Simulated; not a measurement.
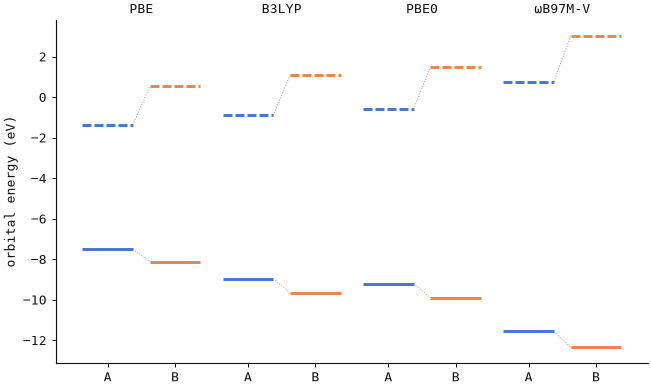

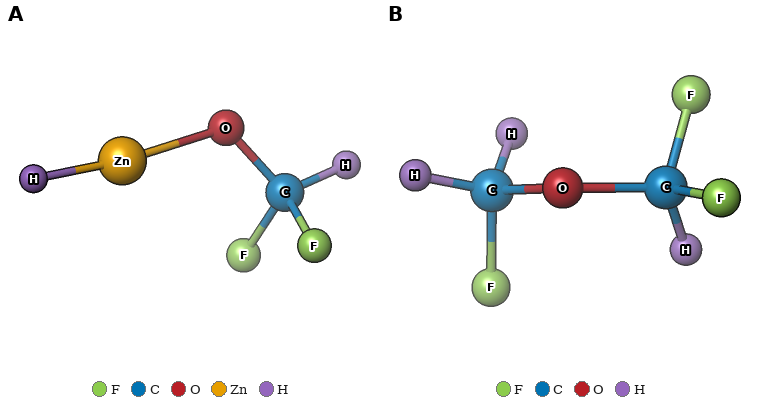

One change: A, CH₂F₂OZn (SMILES FC(F)[O][ZnH]), becomes B, C₂H₃F₃O (SMILES FCOC(F)F). ZnH on O is replaced by CH₂F (bound through C). HOMO (solid) and LUMO (dashed) computed in def2-TZVPP at PBE0-D4/def2-TZVP geometries, both minima by their frequencies, gas phase. Empty levels above zero depend strongly on the basis.

**What does the change do to HOMO and LUMO?**

PBE: the HOMO falls by 0.62 eV, the LUMO rises by 1.88 eV, and the separation goes from 6.15 to 8.65 eV. B3LYP: the HOMO falls by 0.70 eV, the LUMO rises by 1.98 eV, and the separation goes from 8.06 to 10.74 eV. PBE0: the HOMO falls by 0.68 eV, the LUMO rises by 2.06 eV, and the separation goes from 8.63 to 11.36 eV. ωB97M-V: the HOMO falls by 0.79 eV, the LUMO rises by 2.28 eV, and the separation goes from 12.33 to 15.39 eV.

**Do the functionals agree on the effect?**

They agree on the direction for both levels; the HOMO shift lies between −0.79 and −0.62 eV and the LUMO shift between 1.88 and 2.28 eV, while the separations themselves differ by up to 6.7 eV between functionals.

Note: one conformer of each flexible molecule.
